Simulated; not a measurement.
**C2HF3: one change and its effect**

System: C2HF3.
Method of run 1: RKS SPW92/def2-TZVPP.

The geometry comes from this level: PBE0-D4/def2-TZVP. Text and figures count atoms from 1; the logs count them from 0 in places.

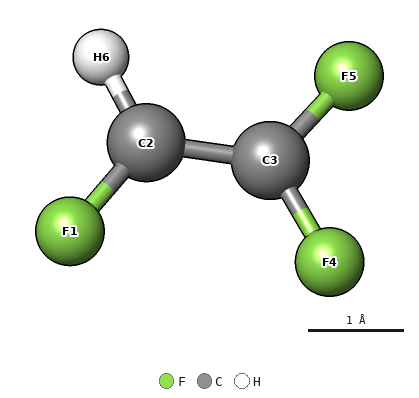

Figure 1. The structure as given in the input (ball-and-stick view, seen at a tilt; atoms are numbered from 1 in the order of the input).

### The input, run 1
```yaml
crystal:
  periodic: [false, false, false]
  atoms:
    - {symbol: F, position_ang: [-0.886015, -0.775584, 1.311859]}
    - {symbol: C, position_ang: [-0.353344, 0.181577, 0.553560]}
    - {symbol: C, position_ang: [0.342718, -0.121330, -0.526578]}
    - {symbol: F, position_ang: [0.577847, -1.334065, -0.955275]}
    - {symbol: F, position_ang: [0.885479, 0.786954, -1.303108]}
    - {symbol: H, position_ang: [-0.524588, 1.198448, 0.873443]}
basis:
  gaussian: {orbitals: def2-TZVPP}
hamiltonian: {xc: lda}
output: {orbitals: {seedname: orbitals}}
```

Hardware: 2 CPU threads, shared host.

### Output (run 1)
```
Functional definition: SPW92
  exchange = slater_x
  correlation = pw_c
887 factors; their error is unknown
mean field evaluation 1: about -10169.3110 eV, gradient 4.6e1 eV
mean field evaluation 2: about -10165.0920 eV, gradient 5.8e1 eV
mean field evaluation 4: about -10173.4334 eV, gradient 3.6e0 eV
mean field evaluation 8: about -10173.4508 eV, gradient 1.4e-1 eV
mean field evaluation 16: about -10173.4338 eV, gradient 3.3e-4 eV
mean field -10173.43380027 eV, -373.8667963587 hartree, gradient 3.7e-5 eV, S^2 0.000000; 0 other end points of the search recorded, 0 dependent functions left out
reference -10173.43382282 eV, -373.8667971874 hartree; 20, 20 occupied and 149, 149 virtual orbitals, 887 factors
Total energy: -10173.43382282 eV, -373.8667971874 hartree
```

The input of run 2 differs as follows (lines with − go, lines with + come):
```diff
-hamiltonian: {xc: lda}
+correlation: {method: ccsd_t}
```

Predict how the results change.

The total energies belong to different methods, so their difference says nothing on which is more stable or more accurate. The HOMO goes from −6.37 to −10.76 eV. The LUMO goes from −0.74 to 4.55 eV.

### Output (run 2)
```
Functional definition: HF
  exchange = exact_x
  correlation = 0
1113 factors; integrals over basis functions are off by at most 8.0e-4 eV
mean field evaluation 1: about -10194.7772 eV, gradient 3.4e1 eV
mean field evaluation 2: about -10195.0039 eV, gradient 3.4e1 eV
mean field evaluation 4: about -10197.2234 eV, gradient 3.6e0 eV
mean field evaluation 8: about -10197.2640 eV, gradient 3.1e-1 eV
mean field evaluation 16: about -10194.7756 eV, gradient 3.4e1 eV
mean field -10197.26437995 eV, -374.7425540092 hartree, gradient 2.8e-6 eV, S^2 0.000000; 0 other end points of the search recorded, 0 dependent functions left out
5 core orbitals not correlated: weight in the atoms' cores, before any rotation towards them, 1.000 or more for the frozen orbitals, at most 0.000 for the correlated occupied ones
reference -10197.26437995 eV, -374.7425540092 hartree; 15, 15 occupied and 149, 149 virtual orbitals, 1113 factors
second order -28.50750856 eV of doubles, -0.00000000 eV of singles
cycle   1  -28.09574254 eV  change    4.1e-1 eV  update   1.1e-1
cycle   2  -28.67824716 eV  change   -5.8e-1 eV  update   3.4e-2
cycle   3  -28.82768026 eV  change   -1.5e-1 eV  update   1.6e-2
cycle   4  -28.81014697 eV  change    1.8e-2 eV  update   3.7e-3
cycle   5  -28.80706327 eV  change    3.1e-3 eV  update   1.5e-3
cycle   6  -28.80867017 eV  change   -1.6e-3 eV  update   4.0e-4
cycle   7  -28.80851355 eV  change    1.6e-4 eV  update   1.5e-4
cycle   8  -28.80837992 eV  change    1.3e-4 eV  update   4.5e-5
cycle   9  -28.80838369 eV  change   -3.8e-6 eV  update   2.3e-5
perturbative correction -1.00424004 eV, -0.0369051407 hartree
Total energy: -10227.07700368 eV, -375.8381477234 hartree
```

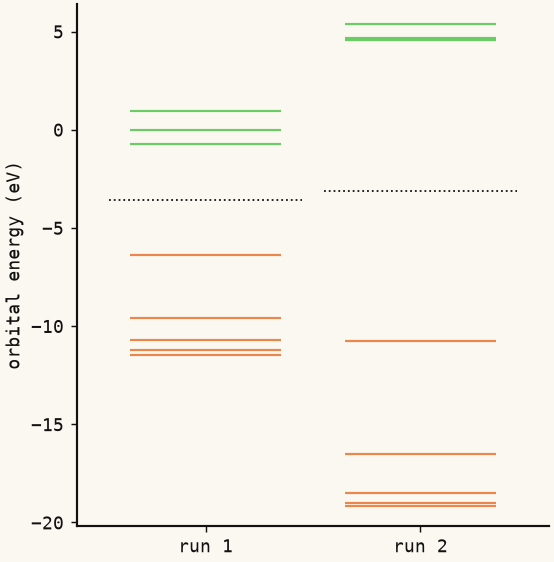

Figure 2. The five highest filled and three lowest empty orbital energies of the two runs; the dotted lines part filled from empty levels. The HOMO–LUMO gap is 5.63 eV in run 1 and 15.31 eV in run 2.

### The two runs side by side

```csv
quantity,run 1,run 2
outcome,converged,converged
total energy (hartree),−373.866797,−375.838148
HOMO (eV),−6.37,−10.76
LUMO (eV),−0.74,4.55
basis functions,169,169
wall time (shared host),0.7 s,37 s
```
